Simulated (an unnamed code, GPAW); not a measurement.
**Work function of a 3-layer slab of Pd(100) at several levels**

Aim: the work function of both faces of a 3-layer slab of Pd(100), and its spread over functionals and bases.

Method: GPAW, PAW setups; slab in vacuum, in the first sound run; inputs show where later runs differ, in GPAW 26.7.0 and the unnamed code.

### Step 1. The structure

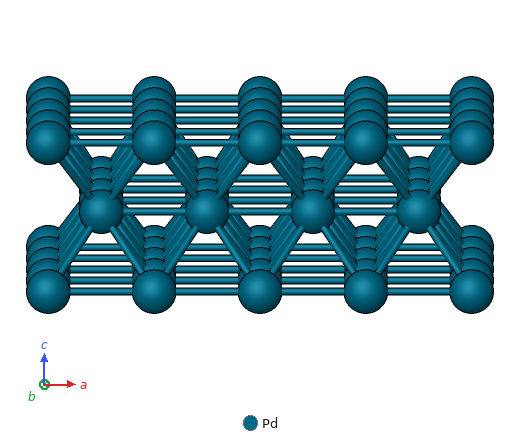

The cell as given, nearly edge on (palladium blue). 4×4×1 cells are drawn. Some periodic images of atoms are drawn too.

The cell holds 3 atoms: 3 Pd. Its edges and angles: a = 2.751 Å, b = 2.751 Å, c = 17.890 Å, α = 90.0°, β = 90.0°, γ = 90.0°. Vacuum lies along c.

### Step 2. Relaxing the atoms

The atoms are relaxed first, since the surface dipole, and with it the work function, follows the positions of the outer layers. The lowest 1 atoms are held at bulk positions and keep their forces.

The input, run.py:

```python
import json
import numpy as np
from ase import Atoms
from ase.constraints import FixAtoms
from ase.optimize import BFGS
from gpaw import GPAW, PW

slab = Atoms(
    ['Pd', 'Pd', 'Pd'],
    positions=[
        [0.00000, 0.00000, 7.00000],
        [1.37532, 1.37532, 8.94500],
        [0.00000, 0.00000, 10.89000]],
    cell=[[2.75065, 0.0, 0.0], [0.0, 2.75065, 0.0], [0.0, 0.0, 17.89]],
    pbc=[True, True, False])

slab.calc = GPAW(mode=PW(400), xc='PBE', kpts={'size': (11, 11, 1), 'gamma': True},
                 occupations={'name': 'fermi-dirac', 'width': 0.1}, nbands='160%',
                 convergence={'density': 0.0001}, maxiter=200,
                 poissonsolver={'dipolelayer': 'xy'},
                 symmetry={'tolerance': 1e-3, 'extra_ids': [1, 0, 0]}, txt='slab.txt')
result = {}
slab.set_constraint(FixAtoms([0]))
path = []
opt = BFGS(slab, maxstep=0.2)
opt.attach(lambda: path.append((slab.get_potential_energy(), slab.positions.tolist(), slab.get_forces().tolist())))
result['relaxed'] = bool(opt.run(fmax=0.05, steps=30))
result['path'] = path
energy = slab.get_potential_energy()
fermi = slab.calc.get_fermi_level()
v = slab.calc.get_electrostatic_potential().mean((0, 1)) - fermi
n = slab.calc.get_pseudo_density().mean((0, 1))
L = slab.cell[2, 2]
z = np.arange(len(v)) * L / len(v)
low, high = slab.positions[:, 2].min(), slab.positions[:, 2].max()
below, above = np.interp([low - 4.8, high + 4.8], z, v)
slopes = [np.interp(x, z, np.gradient(v, z)) for x in (low - 4.8, high + 4.8)]
eps = np.array([[slab.calc.get_eigenvalues(k, s) for k in range(len(slab.calc.get_ibz_k_points()))]
                for s in range(slab.calc.get_number_of_spins())]) - fermi
top, bottom = eps[eps < 0].max(), eps[eps > 0].min()
dipole = slab.get_dipole_moment()[2]
print(f'energy {energy:.4f} eV, Fermi level {fermi:.4f} eV, dipole {dipole:.5f} e A')
print(f'potential 4.8 A off the faces, from the Fermi level: lower {below:.4f} eV, upper {above:.4f} eV')
print(f'slope of the potential there: lower {slopes[0]:.5f}, upper {slopes[1]:.5f} eV/A')
print(f'nearest levels on the mesh: {top:.4f} and {bottom:.4f} eV')
print('magnetic moment', round(slab.get_magnetic_moment(), 3))
result.update(energy=energy, fermi=fermi, dipole=dipole, below=below, above=above, slopes=slopes, edges=[top, bottom],
              z=z.tolist(), v=v.tolist(), n=n.tolist(), positions=slab.positions.tolist(),
              forces=slab.get_forces(apply_constraint=False).tolist(), moments=slab.get_magnetic_moments().tolist())
json.dump(result, open('result.json', 'w'))
```

The run is started by

```bash
$ OMP_NUM_THREADS=1 OPENBLAS_NUM_THREADS=1 python run.py
```

Output:

```text
Step          Energy          fmax
BFGS:    0      -10.173865        0.182271
BFGS:    1      -10.174324        0.170378
BFGS:    2      -10.177613        0.178605
BFGS:    3      -10.177997        0.144627
BFGS:    4      -10.178890        0.059813
BFGS:    5      -10.179603        0.052404
BFGS:    6      -10.180152        0.005509
energy -10.0799 eV, Fermi level -0.3116 eV, dipole 0.00006 e A
potential 4.8 A off the faces, from the Fermi level: lower 5.0864 eV, upper 5.0871 eV
slope of the potential there: lower -0.00039, upper 0.00043 eV/A
nearest levels on the mesh: -0.0184 and 0.0009 eV
magnetic moment 0.0
```

Run time: 8.2 min. Hardware: 1 thread of Arm Neoverse N1, shared host; peak memory 0.19 GiB.

The steps of the relaxation:

| step | energy less that of the first step (eV) | largest force (eV/Å) |
| --- | --- | --- |
| 1 | 0.0000 | 0.1823 |
| 2 | -0.0004 | 0.1704 |
| 3 | -0.0036 | 0.1786 |
| 4 | -0.0040 | 0.1446 |
| 5 | -0.0049 | 0.0598 |
| 6 | -0.0056 | 0.0524 |
| 7 | -0.0061 | 0.0055 |

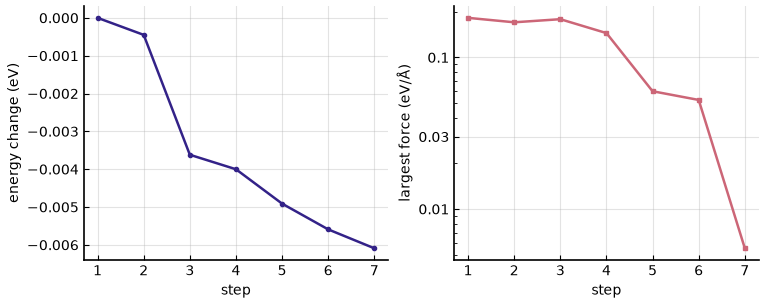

Energy and largest force along the relaxation.

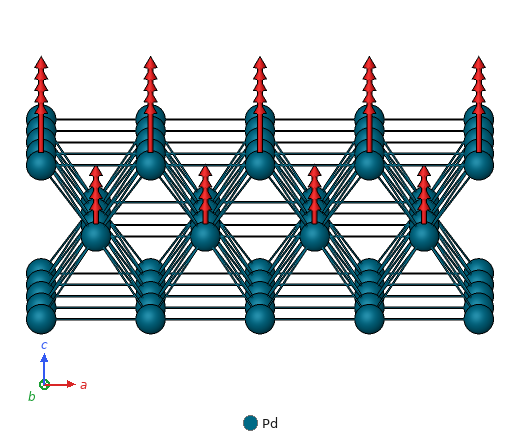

Displacements in the relaxation, exaggerated; the longest in the cell stands for 0.07 Å. 4×4×1 cells are drawn. Some periodic images of atoms are drawn too.

The atoms that moved most (Å):

| atom | dx | dy | dz | length |
| --- | --- | --- | --- | --- |
| Pd3 | 0.000 | 0.000 | 0.070 | 0.070 |
| Pd2 | 0.000 | 0.000 | 0.036 | 0.036 |

The relaxed structure:

```xyz
3
Lattice="2.7506 0.0000 0.0000 0.0000 2.7506 0.0000 0.0000 0.0000 17.8900" Properties=species:S:1:pos:R:3
Pd    0.0000    0.0000    7.0000
Pd    1.3753    1.3753    8.9808
Pd    0.0000    0.0000   10.9602
```

This step gave:

```yaml
dipole_along_the_normal: 6.30e-5 e·Å
levels_nearest_the_fermi_level_on_the_mesh: -0.01841, 8.66e-4 eV from the Fermi level
upper_work_function: 5.087 eV
lower_work_function: 5.086 eV
```

The electrostatic potential energy of an electron (without an applied field's), less the Fermi level, planar mean by z:

| z (Å) | electrostatic potential energy of an electron (without an applied field's), less the Fermi level, planar mean (eV) |
| --- | --- |
| 0 | 5.09 |
| 2 | 5.09 |
| 4 | 5.07 |
| 6 | 1.79 |
| 8 | -0.738 |
| 10 | -0.751 |
| 12 | 2.14 |
| 14 | 5.07 |
| 16 | 5.09 |

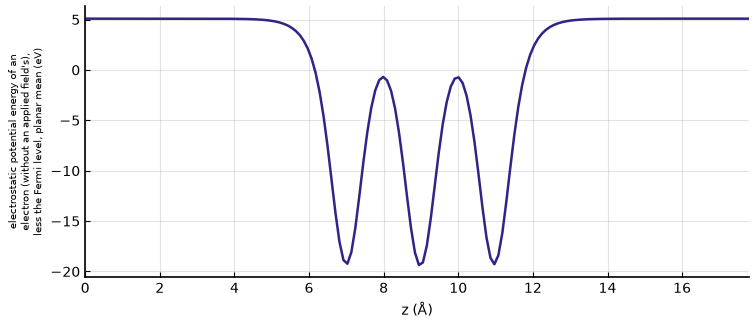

Electrostatic potential energy of an electron (without an applied field's), less the Fermi level, planar mean, plotted against z.

The pseudo valence density, planar mean oscillates, so the rows of the table below give means over windows of 2 Å about each position, cut where the curve ends. Its maxima inside the range that stand out by 2 % of the span (Å: e/Å³): 7.0: 2.39, 8.9: 2.40, 10.9: 2.27. Its minima: 8.1: 0.346, 10.0: 0.339.

Table of pseudo valence density, planar mean by z; means over each step:

| z (Å) | pseudo valence density, planar mean (e/Å³) |
| --- | --- |
| 2 | 8.6e-6 |
| 4 | 0.00169 |
| 6 | 0.529 |
| 8 | 1.08 |
| 10 | 1.08 |
| 12 | 0.483 |
| 14 | 0.00146 |
| 16 | 7.9e-6 |

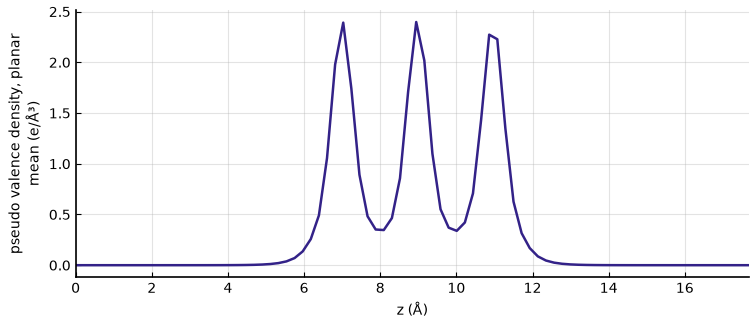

Pseudo valence density, planar mean against z.

The relaxation lowered the energy of the cell by 0.00609 eV (energies extrapolated to zero smearing; the optimiser's log prints free energies). The largest force left on a free atom is 0.0055 eV/Å.

### Step 3. The slab's potential

With the geometry fixed, the planar mean of the potential gives the vacuum level on each side.

run.py, as its differences from that of step 2:

```diff
@@ -3,4 +3,2 @@
 from ase import Atoms
-from ase.constraints import FixAtoms
-from ase.optimize import BFGS
 from gpaw import GPAW, PW
@@ -11,4 +9,4 @@
         [0.00000, 0.00000, 7.00000],
-        [1.37532, 1.37532, 8.94500],
-        [0.00000, 0.00000, 10.89000]],
+        [1.37532, 1.37532, 8.98077],
+        [-0.00000, 0.00000, 10.96019]],
     cell=[[2.75065, 0.0, 0.0], [0.0, 2.75065, 0.0], [0.0, 0.0, 17.89]],
@@ -18,12 +16,6 @@
                  occupations={'name': 'fermi-dirac', 'width': 0.1}, nbands='160%',
-                 convergence={'density': 0.0001}, maxiter=200,
+                 convergence={'density': 1e-05}, maxiter=200,
                  poissonsolver={'dipolelayer': 'xy'},
-                 symmetry={'tolerance': 1e-3, 'extra_ids': [1, 0, 0]}, txt='slab.txt')
+                 symmetry={'tolerance': 1e-3}, txt='slab.txt')
 result = {}
-slab.set_constraint(FixAtoms([0]))
-path = []
-opt = BFGS(slab, maxstep=0.2)
-opt.attach(lambda: path.append((slab.get_potential_energy(), slab.positions.tolist(), slab.get_forces().tolist())))
-result['relaxed'] = bool(opt.run(fmax=0.05, steps=30))
-result['path'] = path
 energy = slab.get_potential_energy()
```

Output:

```text
energy -10.0799 eV, Fermi level -0.3118 eV, dipole -0.00000 e A
potential 4.8 A off the faces, from the Fermi level: lower 5.0867 eV, upper 5.0872 eV
slope of the potential there: lower -0.00037, upper 0.00041 eV/A
nearest levels on the mesh: -0.0184 and 0.0008 eV
magnetic moment 0.0
```

The job ended after 87 s (1 thread; peak memory 0.18 GiB).

Numbers from this step:

* dipole along the normal: -4.41e-6 e·Å
* levels nearest the Fermi level on the mesh: -0.01842, 8.48e-4 eV from the Fermi level
* lower work function: 5.087 eV

The electrostatic potential energy of an electron (without an applied field's), less the Fermi level, planar mean by z:

| z (Å) | electrostatic potential energy of an electron (without an applied field's), less the Fermi level, planar mean (eV) |
| --- | --- |
| 0 | 5.09 |
| 1 | 5.09 |
| 2 | 5.09 |
| 3 | 5.09 |
| 4 | 5.07 |
| 5 | 4.87 |
| 6 | 1.79 |
| 7 | -19.1 |
| 8 | -0.738 |
| 9 | -19.2 |
| 10 | -0.751 |
| 11 | -19.0 |
| 12 | 2.14 |
| 13 | 4.89 |
| 14 | 5.07 |
| 15 | 5.09 |
| 16 | 5.09 |
| 17 | 5.09 |

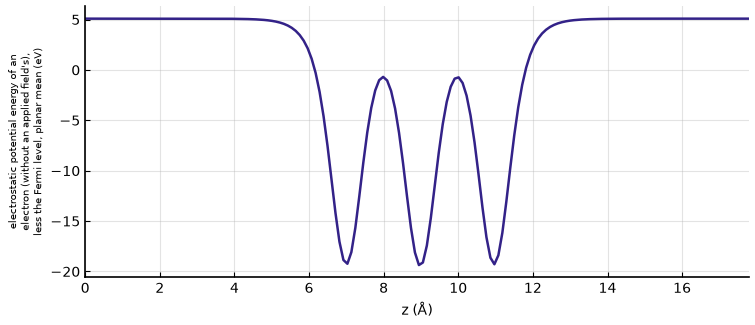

Electrostatic potential energy of an electron (without an applied field's), less the Fermi level, planar mean, plotted against z.

The pseudo valence density, planar mean oscillates, so the rows of the table below give means over windows of 2 Å about each position, cut where the curve ends. Its maxima inside the range that stand out by 2 % of the span (Å: e/Å³): 7.0: 2.39, 8.9: 2.40, 10.9: 2.27. Its minima: 8.1: 0.346, 10.0: 0.339.

The pseudo valence density, planar mean by z; means over each step:

| z (Å) | pseudo valence density, planar mean (e/Å³) |
| --- | --- |
| 2 | 8.6e-6 |
| 4 | 0.00169 |
| 6 | 0.529 |
| 8 | 1.08 |
| 10 | 1.08 |
| 12 | 0.483 |
| 14 | 0.00146 |
| 16 | 7.9e-6 |

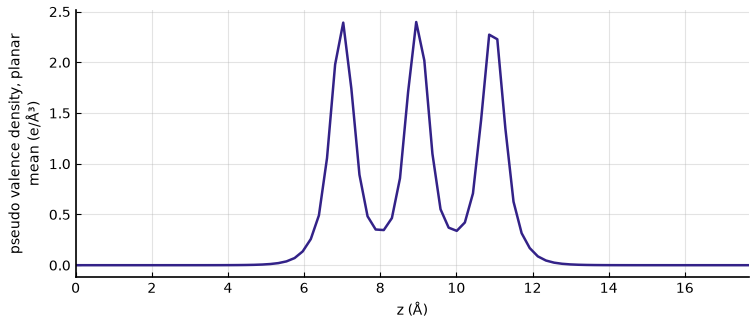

Pseudo valence density, planar mean against z.

The potential is flat to 4.1e-4 eV/Å where it is read, so the vacuum is wide enough.

### Step 4. Self-consistent run: xc = "LDA"

The same geometry under LDA, to see how far the functional moves the levels against the vacuum.

run.py, as its differences from that of step 3:

```diff
@@ -14,3 +14,3 @@
 
-slab.calc = GPAW(mode=PW(400), xc='PBE', kpts={'size': (11, 11, 1), 'gamma': True},
+slab.calc = GPAW(mode=PW(400), xc='LDA', kpts={'size': (11, 11, 1), 'gamma': True},
                  occupations={'name': 'fermi-dirac', 'width': 0.1}, nbands='160%',
```

Output:

```text
energy -13.4015 eV, Fermi level -0.6927 eV, dipole -0.00001 e A
potential 4.8 A off the faces, from the Fermi level: lower 5.4939 eV, upper 5.4946 eV
slope of the potential there: lower -0.00028, upper 0.00032 eV/A
nearest levels on the mesh: -0.0373 and 0.0025 eV
magnetic moment 0.0
```

Run time: 83 s. Hardware: 1 thread; peak memory 0.18 GiB.

This step gave:

| Quantity | Value |
| --- | --- |
| dipole along the normal | -1.24e-5 e·Å |
| levels nearest the Fermi level on the mesh | -0.03728, 0.002476 eV from the Fermi level |
| upper work function | 5.495 eV |
| lower work function | 5.494 eV |

Electrostatic potential energy of an electron (without an applied field's), less the Fermi level, planar mean against z:

| z (Å) | electrostatic potential energy of an electron (without an applied field's), less the Fermi level, planar mean (eV) |
| --- | --- |
| 0 | 5.49 |
| 2 | 5.49 |
| 4 | 5.48 |
| 6 | 2.18 |
| 8 | -0.328 |
| 10 | -0.341 |
| 12 | 2.53 |
| 14 | 5.48 |
| 16 | 5.49 |

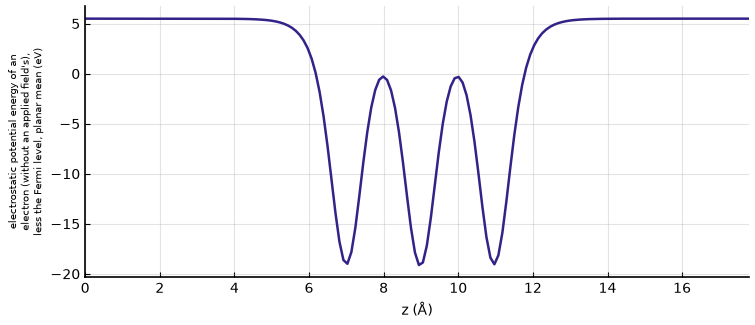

Electrostatic potential energy of an electron (without an applied field's), less the Fermi level, planar mean against z.

The pseudo valence density, planar mean oscillates, so the rows of the table below give means over windows of 2 Å about each position, cut where the curve ends. Its maxima inside the range that stand out by 2 % of the span (Å: e/Å³): 7.0: 2.39, 8.9: 2.39, 10.9: 2.27. Its minima: 8.1: 0.350, 10.0: 0.342.

Table of pseudo valence density, planar mean by z; means over each step:

| z (Å) | pseudo valence density, planar mean (e/Å³) |
| --- | --- |
| 2 | 7.0e-6 |
| 4 | 0.00167 |
| 6 | 0.529 |
| 8 | 1.08 |
| 10 | 1.08 |
| 12 | 0.483 |
| 14 | 0.00145 |
| 16 | 6.5e-6 |

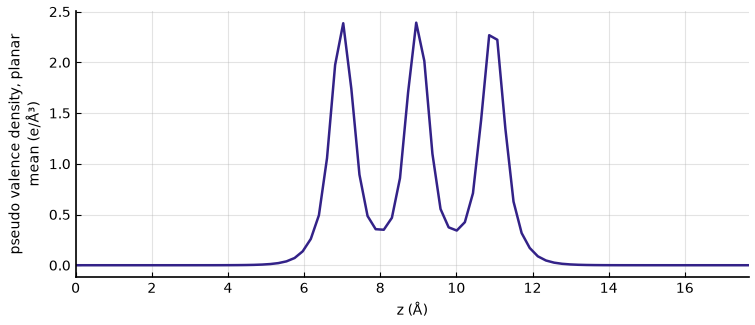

Pseudo valence density, planar mean against z.

Force by atom:

| atom | x (eV/Å) | y (eV/Å) | z (eV/Å) | size |
| --- | --- | --- | --- | --- |
| Pd1 | 0.000 | 0.000 | 0.733 | 0.733 |
| Pd2 | 0.000 | 0.000 | -0.005 | 0.005 |
| Pd3 | 0.000 | 0.000 | -0.725 | 0.725 |

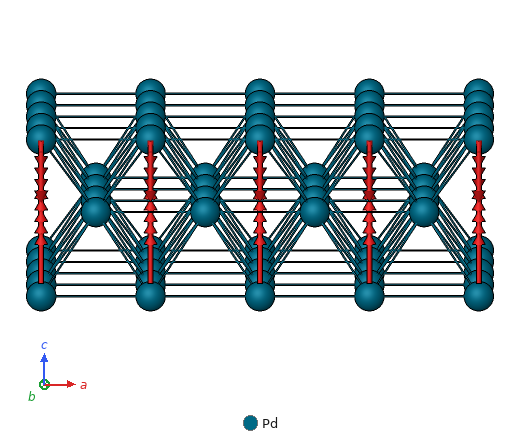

Force as arrows, the longest 0.733 eV/Å. 4×4×1 cells are drawn. Some periodic images of atoms are drawn too.

The upper face's work function is 5.495 eV, against 5.087 eV in the first plane-wave PBE run at this geometry.

### Step 5. Self-consistent run: xc = "RPBE"

The same geometry under RPBE, to see how far the functional moves the levels against the vacuum.

run.py, as its differences from that of step 4:

```diff
@@ -14,3 +14,3 @@
 
-slab.calc = GPAW(mode=PW(400), xc='LDA', kpts={'size': (11, 11, 1), 'gamma': True},
+slab.calc = GPAW(mode=PW(400), xc='RPBE', kpts={'size': (11, 11, 1), 'gamma': True},
                  occupations={'name': 'fermi-dirac', 'width': 0.1}, nbands='160%',
```

Output:

```text
energy -8.4291 eV, Fermi level -0.1524 eV, dipole -0.00004 e A
potential 4.8 A off the faces, from the Fermi level: lower 4.8974 eV, upper 4.8987 eV
slope of the potential there: lower -0.00044, upper 0.00048 eV/A
nearest levels on the mesh: -0.0001 and 0.0057 eV
magnetic moment 0.0
```

Run time: 93 s. Hardware: 1 thread; peak memory 0.18 GiB.

This step gave:

```yaml
dipole_along_the_normal: -3.93e-5 e·Å
levels_nearest_the_fermi_level_on_the_mesh: -9.35e-5, 0.005713 eV from the Fermi level
upper_work_function: 4.899 eV
lower_work_function: 4.897 eV
```

Table of electrostatic potential energy of an electron (without an applied field's), less the Fermi level, planar mean by z:

| z (Å) | electrostatic potential energy of an electron (without an applied field's), less the Fermi level, planar mean (eV) |
| --- | --- |
| 0 | 4.90 |
| 2 | 4.90 |
| 4 | 4.88 |
| 6 | 1.63 |
| 8 | -0.861 |
| 10 | -0.875 |
| 12 | 1.98 |
| 14 | 4.88 |
| 16 | 4.90 |

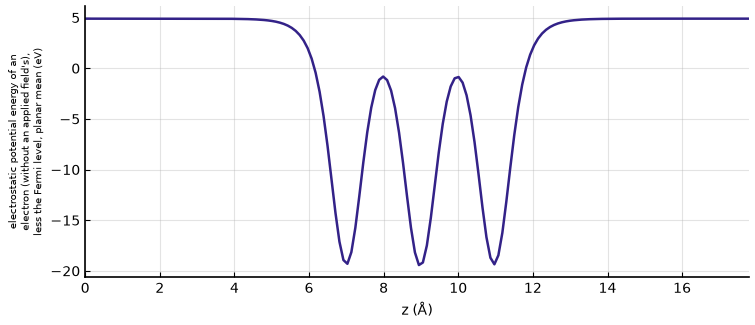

Electrostatic potential energy of an electron (without an applied field's), less the Fermi level, planar mean, plotted against z.

The upper face's work function is 4.899 eV, against 5.087 eV in the first plane-wave PBE run at this geometry.

### Step 6. OptPBE vdW: xc = "optPBE-vdW"

The same geometry under optPBE-vdW, to see how far the functional moves the levels against the vacuum (the van der Waals functionals take revPBE setups).

run.py, as its differences from that of step 5:

```diff
@@ -14,3 +14,3 @@
 
-slab.calc = GPAW(mode=PW(400), xc='RPBE', kpts={'size': (11, 11, 1), 'gamma': True},
+slab.calc = GPAW(mode=PW(400), xc='optPBE-vdW', kpts={'size': (11, 11, 1), 'gamma': True},
                  occupations={'name': 'fermi-dirac', 'width': 0.1}, nbands='160%',
```

Output:

```text
energy -53.5672 eV, Fermi level -0.4373 eV, dipole -0.00007 e A
potential 4.8 A off the faces, from the Fermi level: lower 5.2692 eV, upper 5.2714 eV
slope of the potential there: lower -0.00059, upper 0.00066 eV/A
nearest levels on the mesh: -0.0023 and 0.0042 eV
magnetic moment 0.0
```

It took 98 s on 1 thread; peak memory 0.27 GiB.

Numbers from this step:

```
dipole along the normal                    : -7.43e-5 e·Å
levels nearest the Fermi level on the mesh : -0.002264, 0.004236 eV from the Fermi level
upper work function                        : 5.271 eV
lower work function                        : 5.269 eV
```

The upper face's work function is 5.271 eV, against 5.087 eV in the first plane-wave PBE run at this geometry.

### Step 7. Real-space grid: mode = "fd"

A real-space grid is a second complete basis, so it checks the plane-wave result.

run.py, as its differences from that of step 6:

```diff
@@ -3,3 +3,3 @@
 from ase import Atoms
-from gpaw import GPAW, PW
+from gpaw import GPAW
 
@@ -14,3 +14,3 @@
 
-slab.calc = GPAW(mode=PW(400), xc='optPBE-vdW', kpts={'size': (11, 11, 1), 'gamma': True},
+slab.calc = GPAW(mode='fd', h=0.18, xc='PBE', kpts={'size': (11, 11, 1), 'gamma': True},
                  occupations={'name': 'fermi-dirac', 'width': 0.1}, nbands='160%',
```

Output:

```text
energy -10.2504 eV, Fermi level -5.0857 eV, dipole -0.00001 e A
potential 4.8 A off the faces, from the Fermi level: lower 5.0855 eV, upper 5.0857 eV
slope of the potential there: lower -0.00035, upper 0.00035 eV/A
nearest levels on the mesh: -0.0189 and 0.0006 eV
magnetic moment 0.0
```

The job ended after 12 min (1 thread; peak memory 0.69 GiB).

This step gave:

- dipole along the normal: -5.42e-6 e·Å
- levels nearest the Fermi level on the mesh: -0.01894, 6.49e-4 eV from the Fermi level
- upper work function: 5.086 eV
- lower work function: 5.086 eV

The upper face's work function is 5.086 eV, against 5.087 eV in the first plane-wave PBE run at this geometry.

[end of part 1 of 2]

[Logs are printed without paths, hosts, clocks, repeated set-up lines and the standing remarks that a program may print on its own settings, such as how far it seeks lower states.]

[Hosts, paths, dates, database ids (printed as entryN), source tags and the programs' standing remarks are cut or masked in the printed files.]
